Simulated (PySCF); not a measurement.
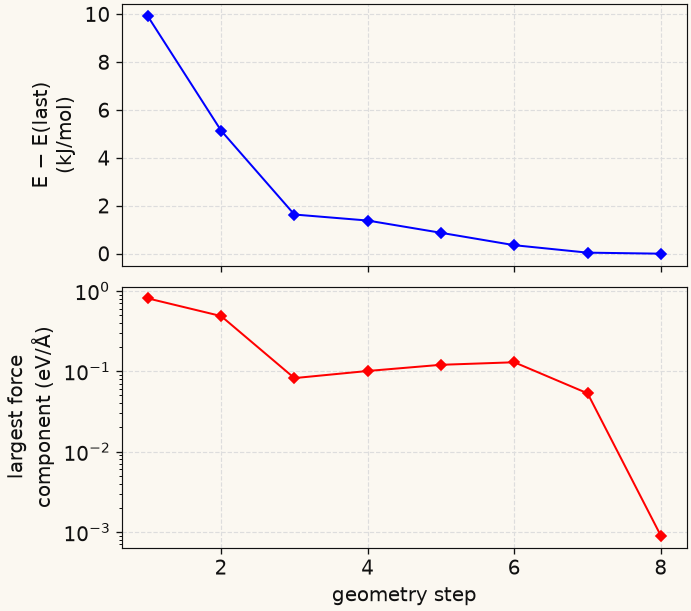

History of a geometry optimisation. The start has point group C2v, which is kept. A held symmetry can leave a saddle point.

The run: Zn2Te molecule, multiplicity 3, by UKS-based B3LYP, Te def2-SVP with ECP28, Zn def2-SVP; non-relativistic Hamiltonian with scalar-relativistic core potentials; density fitting (PySCF 2.14.0).

**How did the optimisation end?**

The optimisation met its thresholds at geometry 8, counting the start as the first. The energy fell by about 9.9 kJ/mol from the first step to the last. The largest force component goes from about 0.81 eV/Å at the start to 9 × 10⁻⁴ eV/Å at the end.

The PySCF run behind this (3 atoms in its input) needed 72 s on 2 threads (processor not recorded).
